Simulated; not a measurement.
## Molecular dynamics of SiN₂H₆ (part 1 of 3)

System: SiN₂H₆.
Method: RHF/def2-TZVP.

It belongs to a series of runs on one base structure; here: dynamics from the highest image of the converged band.

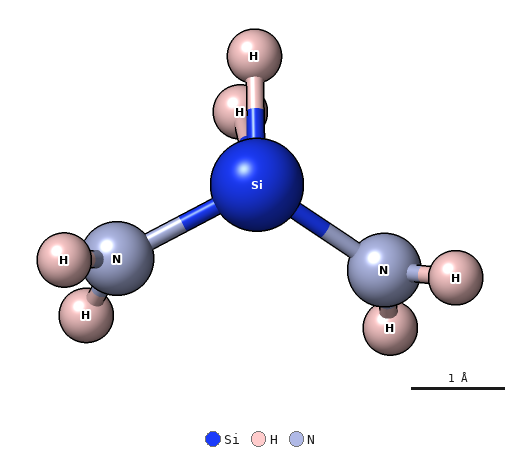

*The input geometry (ball-and-stick view, seen at a tilt).*

Bond lengths as drawn: H–N 0.99 Å, H–Si 1.51 to 1.69 Å and N–Si 1.70 Å.

Results in brief:

```csv
quantity,value
outcome,finished
mean temperature over the second half,2326 K
trajectory,"200 steps, 100 fs"
ensemble,nve
temperature in the input,300.0 K
time step,0.5 fs
potential energy (last step),−10921.8102 eV
mean-field energy (last step),−10921.8102 eV
largest force (length of the vector) (last step),2.104 eV/Å
hardware,"4 threads of Arm Neoverse V2, 24 GiB of memory available, shared host"
wall time,96 s (CPU time 5.7 min)
peak memory,0.22 GiB
```

Remarks:

So short a trajectory is not equilibrated.

Input file:
```yaml
crystal:
  periodic: [false, false, false]
  atoms:
    - { symbol: Si, position_ang: [-0.314451, 0.029097, 0.328643] }
    - { symbol: H, position_ang: [1.099452, -0.010088, 0.854467] }
    - { symbol: H, position_ang: [1.284519, -0.079249, -0.20835] }
    - { symbol: "N", position_ang: [-0.713679, 1.463759, -0.50013] }
    - { symbol: H, position_ang: [-0.639598, 1.606411, -1.4791] }
    - { symbol: H, position_ang: [-1.212259, 2.190634, -0.046372] }
    - { symbol: "N", position_ang: [-0.851975, -1.441696, -0.343915] }
    - { symbol: H, position_ang: [-1.422749, -2.061442, 0.17857] }
    - { symbol: H, position_ang: [-0.78966, -1.697428, -1.300414] }
basis:
  gaussian: { orbitals: def2-TZVP }
hamiltonian:
  xc: hf
md:
  timestep: 0.5
  n_steps: 200
  ensemble: nve
  temperature: 300.0
  initial_velocities: maxwell_boltzmann
  seed: 5104
```

Launch command:
```bash
dft run input.yaml --threads 4 --pin off --max-ram 5120MiB --backend cpu --events-out ev --progress --plain --runs-dir out
```

Output:
```
Engine: dft, aarch64-unknown-linux-gnu
Functional definition: HF
  exchange = exact_x
  correlation = 0
936 factors; their error is unknown
mean field evaluation 1: about -10915.6412 eV, gradient 4.5e1 eV
mean field evaluation 2: about -10918.5527 eV, gradient 2.5e1 eV
mean field evaluation 4: about -10919.7537 eV, gradient 4.4e-1 eV
mean field evaluation 8: about -10919.9553 eV, gradient 5.2e-1 eV
mean field -10919.95564054 eV, -401.3009679782 hartree, gradient 1.8e-5 eV, S^2 0.000000; 0 other end points of the search recorded, 0 dependent functions left out
the calculation of the forces begins
reference -10919.95564054 eV, -401.3009679782 hartree; 17, 17 occupied and 118, 118 virtual orbitals, 936 factors
md step     0: t =     0.00 fs  T =   300.0 K  F+E_penalty+E_count = -10919.95564054 eV  E_kin = 0.271446 eV  conserved = -10919.68419455 eV  (33 SCF iters)
these checks for a lower state are left out or cut short: starts, cluster_reference, orbital_swaps, neighbouring_geometries, increment
936 factors; their error is unknown
mean field evaluation 16: about -10919.7496 eV, gradient 3.9e-3 eV
mean field -10919.94989718 eV, -401.3007569137 hartree, gradient 2.2e-5 eV, S^2 0.000000; 0 other end points of the search recorded, 0 dependent functions left out
the calculation of the forces begins
reference -10919.94989718 eV, -401.3007569137 hartree; 17, 17 occupied and 118, 118 virtual orbitals, 936 factors
md step     1: t =     0.50 fs  T =   293.8 K  F+E_penalty+E_count = -10919.94989718 eV  E_kin = 0.265841 eV  conserved = -10919.68405631 eV  (30 SCF iters)
[... from here on the SCF iterations and repeated set-up lines of each step are left out, up to the last step ...]
md step     2: t =     1.00 fs  T =   278.0 K  F+E_penalty+E_count = -10919.93516865 eV  E_kin = 0.251523 eV  conserved = -10919.68364533 eV  (30 SCF iters)
md step     3: t =     1.50 fs  T =   259.4 K  F+E_penalty+E_count = -10919.91786331 eV  E_kin = 0.234693 eV  conserved = -10919.68317022 eV  (30 SCF iters)
md step     4: t =     2.00 fs  T =   245.8 K  F+E_penalty+E_count = -10919.90529010 eV  E_kin = 0.222380 eV  conserved = -10919.68291016 eV  (30 SCF iters)
md step     5: t =     2.50 fs  T =   241.4 K  F+E_penalty+E_count = -10919.90146022 eV  E_kin = 0.218448 eV  conserved = -10919.68301203 eV  (30 SCF iters)
md step     6: t =     3.00 fs  T =   244.8 K  F+E_penalty+E_count = -10919.90490465 eV  E_kin = 0.221535 eV  conserved = -10919.68336954 eV  (30 SCF iters)
md step     7: t =     3.50 fs  T =   250.4 K  F+E_penalty+E_count = -10919.91024059 eV  E_kin = 0.226528 eV  conserved = -10919.68371243 eV  (30 SCF iters)
md step     8: t =     4.00 fs  T =   252.4 K  F+E_penalty+E_count = -10919.91221196 eV  E_kin = 0.228401 eV  conserved = -10919.68381098 eV  (30 SCF iters)
md step     9: t =     4.50 fs  T =   249.3 K  F+E_penalty+E_count = -10919.90921920 eV  E_kin = 0.225612 eV  conserved = -10919.68360760 eV  (30 SCF iters)
md step    10: t =     5.00 fs  T =   244.4 K  F+E_penalty+E_count = -10919.90432311 eV  E_kin = 0.221119 eV  conserved = -10919.68320419 eV  (30 SCF iters)
md step    11: t =     5.50 fs  T =   244.3 K  F+E_penalty+E_count = -10919.90378259 eV  E_kin = 0.221007 eV  conserved = -10919.68277577 eV  (30 SCF iters)
md step    12: t =     6.00 fs  T =   256.3 K  F+E_penalty+E_count = -10919.91437778 eV  E_kin = 0.231885 eV  conserved = -10919.68249285 eV  (29 SCF iters)
md step    13: t =     6.50 fs  T =   285.4 K  F+E_penalty+E_count = -10919.94074737 eV  E_kin = 0.258266 eV  conserved = -10919.68248146 eV  (29 SCF iters)
md step    14: t =     7.00 fs  T =   332.3 K  F+E_penalty+E_count = -10919.98344165 eV  E_kin = 0.300635 eV  conserved = -10919.68280655 eV  (29 SCF iters)
md step    15: t =     7.50 fs  T =   391.9 K  F+E_penalty+E_count = -10920.03802779 eV  E_kin = 0.354578 eV  conserved = -10919.68344961 eV  (30 SCF iters)
md step    16: t =     8.00 fs  T =   454.6 K  F+E_penalty+E_count = -10920.09562385 eV  E_kin = 0.411367 eV  conserved = -10919.68425706 eV  (30 SCF iters)
md step    17: t =     8.50 fs  T =   509.2 K  F+E_penalty+E_count = -10920.14557574 eV  E_kin = 0.460699 eV  conserved = -10919.68487724 eV  (30 SCF iters)
md step    18: t =     9.00 fs  T =   548.4 K  F+E_penalty+E_count = -10920.18096735 eV  E_kin = 0.496161 eV  conserved = -10919.68480596 eV  (30 SCF iters)
md step    19: t =     9.50 fs  T =   576.9 K  F+E_penalty+E_count = -10920.20579193 eV  E_kin = 0.522035 eV  conserved = -10919.68375724 eV  (29 SCF iters)
md step    20: t =    10.00 fs  T =   614.2 K  F+E_penalty+E_count = -10920.23802371 eV  E_kin = 0.555744 eV  conserved = -10919.68227926 eV  (29 SCF iters)
md step    21: t =    10.50 fs  T =   683.8 K  F+E_penalty+E_count = -10920.30045105 eV  E_kin = 0.618758 eV  conserved = -10919.68169281 eV  (30 SCF iters)
md step    22: t =    11.00 fs  T =   794.5 K  F+E_penalty+E_count = -10920.40159854 eV  E_kin = 0.718884 eV  conserved = -10919.68271478 eV  (55 SCF iters)
md step    23: t =    11.50 fs  T =   929.9 K  F+E_penalty+E_count = -10920.52593644 eV  E_kin = 0.841425 eV  conserved = -10919.68451098 eV  (30 SCF iters)
md step    24: t =    12.00 fs  T =  1061.1 K  F+E_penalty+E_count = -10920.64580946 eV  E_kin = 0.960074 eV  conserved = -10919.68573506 eV  (30 SCF iters)
md step    25: t =    12.50 fs  T =  1166.5 K  F+E_penalty+E_count = -10920.74129637 eV  E_kin = 1.055472 eV  conserved = -10919.68582431 eV  (30 SCF iters)
md step    26: t =    13.00 fs  T =  1242.8 K  F+E_penalty+E_count = -10920.80957159 eV  E_kin = 1.124532 eV  conserved = -10919.68503920 eV  (29 SCF iters)
md step    27: t =    13.50 fs  T =  1301.8 K  F+E_penalty+E_count = -10920.86180457 eV  E_kin = 1.177879 eV  conserved = -10919.68392545 eV  (29 SCF iters)
md step    28: t =    14.00 fs  T =  1361.5 K  F+E_penalty+E_count = -10920.91492668 eV  E_kin = 1.231950 eV  conserved = -10919.68297636 eV  (29 SCF iters)
md step    29: t =    14.50 fs  T =  1438.0 K  F+E_penalty+E_count = -10920.98368777 eV  E_kin = 1.301137 eV  conserved = -10919.68255059 eV  (29 SCF iters)
md step    30: t =    15.00 fs  T =  1538.3 K  F+E_penalty+E_count = -10921.07475008 eV  E_kin = 1.391882 eV  conserved = -10919.68286839 eV  (29 SCF iters)
md step    31: t =    15.50 fs  T =  1657.0 K  F+E_penalty+E_count = -10921.18320205 eV  E_kin = 1.499243 eV  conserved = -10919.68395922 eV  (29 SCF iters)
md step    32: t =    16.00 fs  T =  1776.0 K  F+E_penalty+E_count = -10921.29248355 eV  E_kin = 1.606986 eV  conserved = -10919.68549732 eV  (29 SCF iters)
md step    33: t =    16.50 fs  T =  1871.7 K  F+E_penalty+E_count = -10921.38015983 eV  E_kin = 1.693546 eV  conserved = -10919.68661343 eV  (29 SCF iters)
md step    34: t =    17.00 fs  T =  1929.1 K  F+E_penalty+E_count = -10921.43162420 eV  E_kin = 1.745462 eV  conserved = -10919.68616190 eV  (29 SCF iters)
md step    35: t =    17.50 fs  T =  1958.5 K  F+E_penalty+E_count = -10921.45617234 eV  E_kin = 1.772115 eV  conserved = -10919.68405750 eV  (29 SCF iters)
md step    36: t =    18.00 fs  T =  1993.2 K  F+E_penalty+E_count = -10921.48584480 eV  E_kin = 1.803459 eV  conserved = -10919.68238563 eV  (30 SCF iters)
md step    37: t =    18.50 fs  T =  2057.6 K  F+E_penalty+E_count = -10921.54488693 eV  E_kin = 1.861790 eV  conserved = -10919.68309720 eV  (31 SCF iters)
md step    38: t =    19.00 fs  T =  2141.9 K  F+E_penalty+E_count = -10921.62309659 eV  E_kin = 1.938070 eV  conserved = -10919.68502690 eV  (30 SCF iters)
md step    39: t =    19.50 fs  T =  2216.3 K  F+E_penalty+E_count = -10921.69132820 eV  E_kin = 2.005339 eV  conserved = -10919.68598938 eV  (30 SCF iters)
md step    40: t =    20.00 fs  T =  2262.5 K  F+E_penalty+E_count = -10921.73279191 eV  E_kin = 2.047186 eV  conserved = -10919.68560640 eV  (30 SCF iters)
md step    41: t =    20.50 fs  T =  2283.7 K  F+E_penalty+E_count = -10921.75100526 eV  E_kin = 2.066337 eV  conserved = -10919.68466787 eV  (30 SCF iters)
md step    42: t =    21.00 fs  T =  2294.0 K  F+E_penalty+E_count = -10921.75944020 eV  E_kin = 2.075627 eV  conserved = -10919.68381364 eV  (30 SCF iters)
md step    43: t =    21.50 fs  T =  2307.7 K  F+E_penalty+E_count = -10921.77138509 eV  E_kin = 2.088087 eV  conserved = -10919.68329802 eV  (30 SCF iters)
md step    44: t =    22.00 fs  T =  2334.0 K  F+E_penalty+E_count = -10921.79512100 eV  E_kin = 2.111886 eV  conserved = -10919.68323474 eV  (31 SCF iters)
md step    45: t =    22.50 fs  T =  2373.9 K  F+E_penalty+E_count = -10921.83169064 eV  E_kin = 2.147976 eV  conserved = -10919.68371468 eV  (31 SCF iters)
md step    46: t =    23.00 fs  T =  2419.2 K  F+E_penalty+E_count = -10921.87364772 eV  E_kin = 2.188961 eV  conserved = -10919.68468647 eV  (31 SCF iters)
md step    47: t =    23.50 fs  T =  2454.5 K  F+E_penalty+E_count = -10921.90653701 eV  E_kin = 2.220845 eV  conserved = -10919.68569183 eV  (31 SCF iters)
md step    48: t =    24.00 fs  T =  2465.6 K  F+E_penalty+E_count = -10921.91669788 eV  E_kin = 2.230924 eV  conserved = -10919.68577383 eV  (31 SCF iters)
md step    49: t =    24.50 fs  T =  2454.9 K  F+E_penalty+E_count = -10921.90549396 eV  E_kin = 2.221245 eV  conserved = -10919.68424942 eV  (31 SCF iters)
md step    50: t =    25.00 fs  T =  2448.0 K  F+E_penalty+E_count = -10921.89730314 eV  E_kin = 2.215014 eV  conserved = -10919.68228959 eV  (31 SCF iters)
md step    51: t =    25.50 fs  T =  2473.7 K  F+E_penalty+E_count = -10921.92063453 eV  E_kin = 2.238237 eV  conserved = -10919.68239768 eV  (32 SCF iters)
md step    52: t =    26.00 fs  T =  2529.5 K  F+E_penalty+E_count = -10921.97343326 eV  E_kin = 2.288738 eV  conserved = -10919.68469573 eV  (31 SCF iters)
md step    53: t =    26.50 fs  T =  2580.8 K  F+E_penalty+E_count = -10922.02173892 eV  E_kin = 2.335188 eV  conserved = -10919.68655137 eV  (31 SCF iters)
md step    54: t =    27.00 fs  T =  2597.0 K  F+E_penalty+E_count = -10922.03623486 eV  E_kin = 2.349835 eV  conserved = -10919.68640034 eV  (31 SCF iters)
md step    55: t =    27.50 fs  T =  2576.9 K  F+E_penalty+E_count = -10922.01649221 eV  E_kin = 2.331611 eV  conserved = -10919.68488085 eV  (31 SCF iters)
md step    56: t =    28.00 fs  T =  2542.5 K  F+E_penalty+E_count = -10921.98377323 eV  E_kin = 2.300504 eV  conserved = -10919.68326929 eV  (31 SCF iters)
md step    57: t =    28.50 fs  T =  2519.7 K  F+E_penalty+E_count = -10921.96222096 eV  E_kin = 2.279830 eV  conserved = -10919.68239055 eV  (31 SCF iters)
md step    58: t =    29.00 fs  T =  2523.2 K  F+E_penalty+E_count = -10921.96552673 eV  E_kin = 2.283055 eV  conserved = -10919.68247128 eV  (32 SCF iters)
md step    59: t =    29.50 fs  T =  2552.2 K  F+E_penalty+E_count = -10921.99264740 eV  E_kin = 2.309294 eV  conserved = -10919.68335378 eV  (57 SCF iters)
md step    60: t =    30.00 fs  T =  2591.9 K  F+E_penalty+E_count = -10922.02989722 eV  E_kin = 2.345188 eV  conserved = -10919.68470928 eV  (31 SCF iters)
md step    61: t =    30.50 fs  T =  2619.7 K  F+E_penalty+E_count = -10922.05636873 eV  E_kin = 2.370314 eV  conserved = -10919.68605449 eV  (31 SCF iters)
md step    62: t =    31.00 fs  T =  2614.5 K  F+E_penalty+E_count = -10922.05228432 eV  E_kin = 2.365684 eV  conserved = -10919.68660071 eV  (31 SCF iters)
md step    63: t =    31.50 fs  T =  2570.8 K  F+E_penalty+E_count = -10922.01161208 eV  E_kin = 2.326146 eV  conserved = -10919.68546606 eV  (31 SCF iters)
md step    64: t =    32.00 fs  T =  2510.1 K  F+E_penalty+E_count = -10921.95409727 eV  E_kin = 2.271171 eV  conserved = -10919.68292651 eV  (31 SCF iters)
md step    65: t =    32.50 fs  T =  2472.5 K  F+E_penalty+E_count = -10921.91854550 eV  E_kin = 2.237201 eV  conserved = -10919.68134423 eV  (32 SCF iters)
md step    66: t =    33.00 fs  T =  2481.8 K  F+E_penalty+E_count = -10921.92815901 eV  E_kin = 2.245558 eV  conserved = -10919.68260076 eV  (32 SCF iters)
md step    67: t =    33.50 fs  T =  2519.5 K  F+E_penalty+E_count = -10921.96483059 eV  E_kin = 2.279666 eV  conserved = -10919.68516457 eV  (31 SCF iters)
md step    68: t =    34.00 fs  T =  2545.7 K  F+E_penalty+E_count = -10921.98995149 eV  E_kin = 2.303429 eV  conserved = -10919.68652219 eV  (31 SCF iters)
md step    69: t =    34.50 fs  T =  2536.0 K  F+E_penalty+E_count = -10921.98075880 eV  E_kin = 2.294602 eV  conserved = -10919.68615632 eV  (31 SCF iters)
md step    70: t =    35.00 fs  T =  2492.9 K  F+E_penalty+E_count = -10921.94054231 eV  E_kin = 2.255646 eV  conserved = -10919.68489655 eV  (32 SCF iters)
md step    71: t =    35.50 fs  T =  2436.0 K  F+E_penalty+E_count = -10921.88772403 eV  E_kin = 2.204174 eV  conserved = -10919.68355020 eV  (32 SCF iters)
md step    72: t =    36.00 fs  T =  2387.8 K  F+E_penalty+E_count = -10921.84312384 eV  E_kin = 2.160531 eV  conserved = -10919.68259269 eV  (31 SCF iters)
md step    73: t =    36.50 fs  T =  2364.3 K  F+E_penalty+E_count = -10921.82165412 eV  E_kin = 2.139307 eV  conserved = -10919.68234676 eV  (31 SCF iters)
md step    74: t =    37.00 fs  T =  2369.3 K  F+E_penalty+E_count = -10921.82683865 eV  E_kin = 2.143816 eV  conserved = -10919.68302280 eV  (31 SCF iters)
md step    75: t =    37.50 fs  T =  2390.9 K  F+E_penalty+E_count = -10921.84781175 eV  E_kin = 2.163303 eV  conserved = -10919.68450904 eV  (30 SCF iters)
md step    76: t =    38.00 fs  T =  2404.6 K  F+E_penalty+E_count = -10921.86184185 eV  E_kin = 2.175744 eV  conserved = -10919.68609812 eV  (30 SCF iters)
md step    77: t =    38.50 fs  T =  2386.6 K  F+E_penalty+E_count = -10921.84599059 eV  E_kin = 2.159459 eV  conserved = -10919.68653160 eV  (30 SCF iters)
md step    78: t =    39.00 fs  T =  2333.1 K  F+E_penalty+E_count = -10921.79596323 eV  E_kin = 2.111008 eV  conserved = -10919.68495559 eV  (30 SCF iters)
md step    79: t =    39.50 fs  T =  2270.3 K  F+E_penalty+E_count = -10921.73678450 eV  E_kin = 2.054210 eV  conserved = -10919.68257409 eV  (30 SCF iters)
md step    80: t =    40.00 fs  T =  2234.1 K  F+E_penalty+E_count = -10921.70350486 eV  E_kin = 2.021428 eV  conserved = -10919.68207637 eV  (30 SCF iters)
md step    81: t =    40.50 fs  T =  2232.2 K  F+E_penalty+E_count = -10921.70360945 eV  E_kin = 2.019752 eV  conserved = -10919.68385776 eV  (30 SCF iters)
md step    82: t =    41.00 fs  T =  2239.0 K  F+E_penalty+E_count = -10921.71139085 eV  E_kin = 2.025850 eV  conserved = -10919.68554123 eV  (30 SCF iters)
md step    83: t =    41.50 fs  T =  2226.9 K  F+E_penalty+E_count = -10921.70055732 eV  E_kin = 2.014910 eV  conserved = -10919.68564711 eV  (30 SCF iters)
md step    84: t =    42.00 fs  T =  2191.0 K  F+E_penalty+E_count = -10921.66713855 eV  E_kin = 1.982471 eV  conserved = -10919.68466757 eV  (30 SCF iters)
md step    85: t =    42.50 fs  T =  2145.0 K  F+E_penalty+E_count = -10921.62446295 eV  E_kin = 1.940880 eV  conserved = -10919.68358268 eV  (30 SCF iters)
md step    86: t =    43.00 fs  T =  2106.4 K  F+E_penalty+E_count = -10921.58881717 eV  E_kin = 1.905876 eV  conserved = -10919.68294120 eV  (30 SCF iters)
md step    87: t =    43.50 fs  T =  2086.0 K  F+E_penalty+E_count = -10921.57030369 eV  E_kin = 1.887435 eV  conserved = -10919.68286910 eV  (30 SCF iters)
```
